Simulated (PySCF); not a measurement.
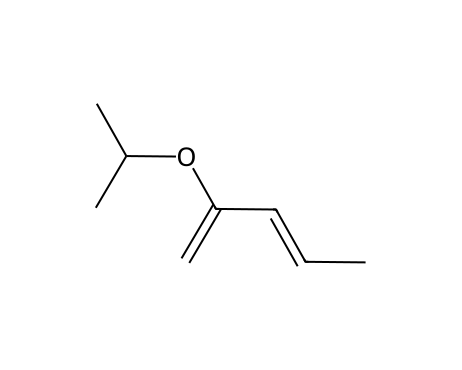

Computed geometry: PBE0-D3(BJ)/def2-SVP optimisation. No frequency run is at hand to confirm it as a minimum. Properties computed with PBE0/pcSseg-1 in chloroform (IEF-PCM) (PySCF 2.14.0).

Estimate the LUMO energy (Kohn–Sham orbital).

Answer. −0.44 eV.

What is the HOMO energy (Kohn–Sham orbital)?

Answer. −6.21 eV.

Estimate the dipole moment.

Answer. 0.88 D.

Timing: the PBE0/pcSseg-1 NMR shielding run behind this (23 atoms in its input) took 81 s (wall time) on one thread of Arm Neoverse N1, with a peak memory of 1.2 GiB. The host was shared with other jobs, which can slow a run.
